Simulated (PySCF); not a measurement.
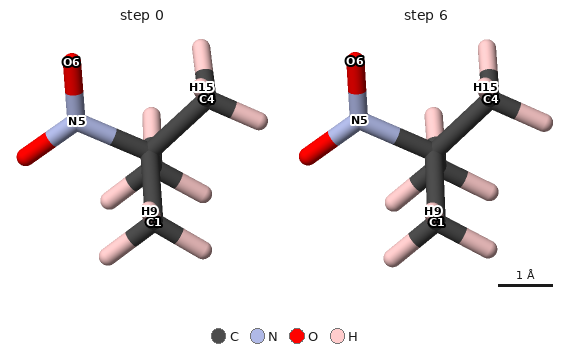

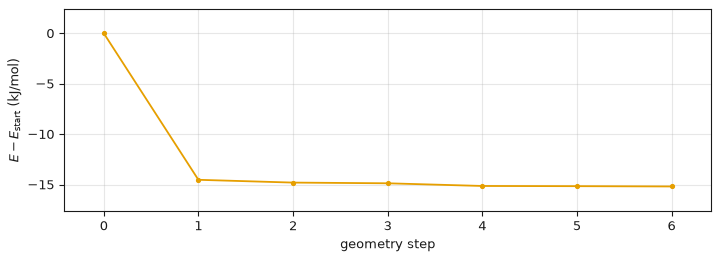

First and last geometry of a relaxation of C4H9NO2, with the history of the run. The picture is a stick view, seen from a free direction.

The start comes from GFN2-xTB. Its atoms were then displaced at random by about 0.01 Å.

Theory: PBE0-D3(BJ)/def2-SVP geometry optimisation, gas phase (PySCF 2.14.0, density-fitted response routines). 

Question: What do the curves and the structures tell?

Answer: It converged. The largest move after the best rigid fit is that of an H atom, 0.063 Å. By element the largest moves are H 0.063 Å, O 0.040 Å, N 0.037 Å, C 0.030 Å. Near-neighbour distances that change, for instance: C–H 1.051 → 1.100 Å, C–N 1.493 → 1.537 Å, C–H 1.124 → 1.098 Å, C–H 1.075 → 1.100 Å. Bond angles that change, for instance: H–C–H 112.3° → 108.6°, H–C–H 111.9° → 108.2°, C–C–H 108.6° → 111.4°. Over 6 geometry steps the energy falls by 15.2 kJ/mol. The run took 39 s on 1 thread of Intel(R) Xeon(R) 6975P-C, on a shared host.
